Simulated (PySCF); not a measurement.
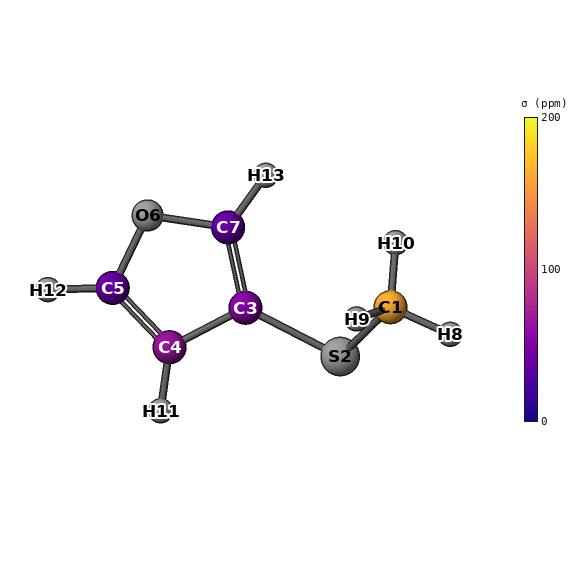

Atoms are coloured by their isotropic NMR shieldings (C only, the others grey). Geometry: an image of a reaction path computed with GFN2-xTB, not a minimum. Level of theory: GIAO PBE0/pcSseg-1 NMR shielding, non-relativistic, gas phase (PySCF 2.14.0).

Give the isotropic NMR shieldings of the C atoms atom by atom.

| atom | σ (ppm) |
| --- | --- |
| C1 | 162.8 |
| C3 | 56.0 |
| C4 | 66.4 |
| C5 | 40.5 |
| C7 | 40.4 |

The PBE0/pcSseg-1 NMR shielding run behind this (13 atoms in its input) took 15 s (wall time) on one thread of Intel Xeon Platinum 8559C, with a peak memory of 0.75 GiB. The host was shared with other jobs.
